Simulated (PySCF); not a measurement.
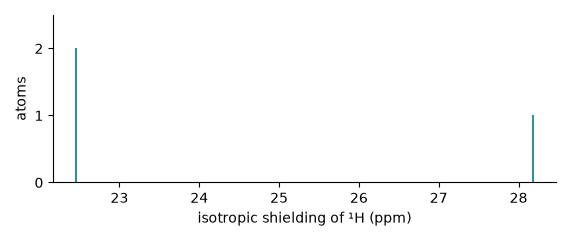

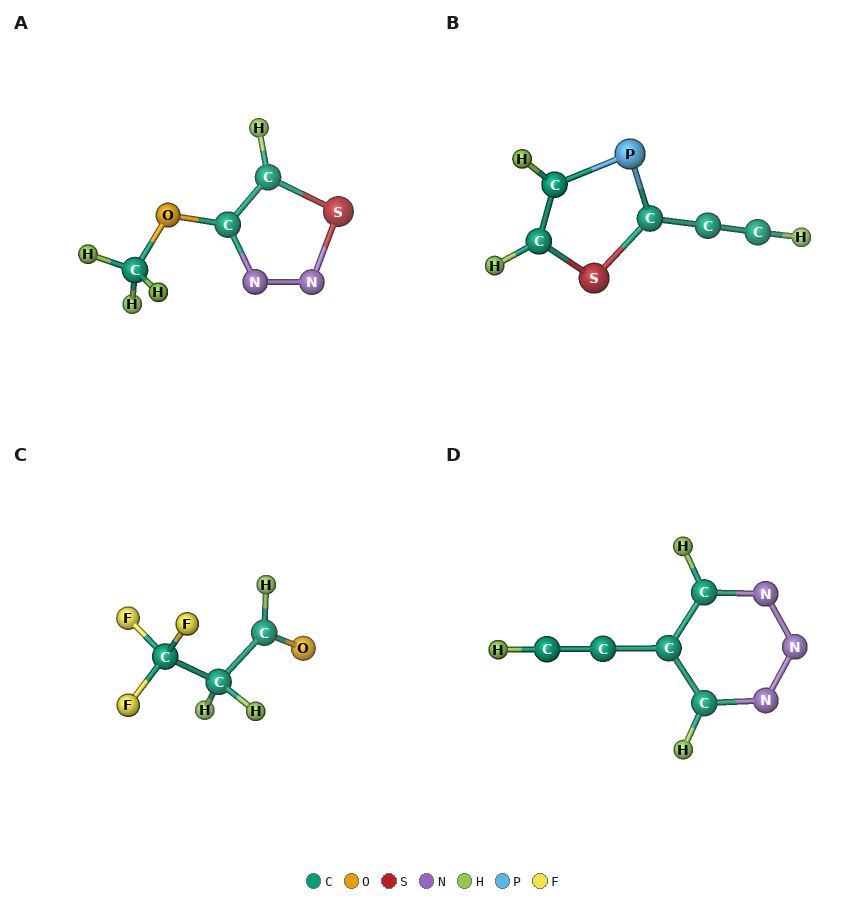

The sticks are computed shieldings of one of the molecules, for one fixed geometry (GFN2-xTB) with near-equal lines merged to their mean. Low shielding means a high chemical shift. Method: GIAO PBE0/pcSseg-1 NMR shielding, non-relativistic, gas phase (PySCF 2.14.0).

Which molecule gives this pattern?

D, `C#Cc1cnnnc1`. Its 3 H atoms give lines at 22.46 (2 atoms), 28.18 ppm.

The geometry is semi-empirical. Around P such bond lengths and angles can be off by a tenth of an ångström or more and by several degrees, and values that hang on the shape move with them.

Cost: 4 timed runs behind this (PBE0/pcSseg-1 NMR shielding; inputs of 10 to 11 atoms) took 9.3 to 23 s of wall time each, on one thread (processor not recorded).
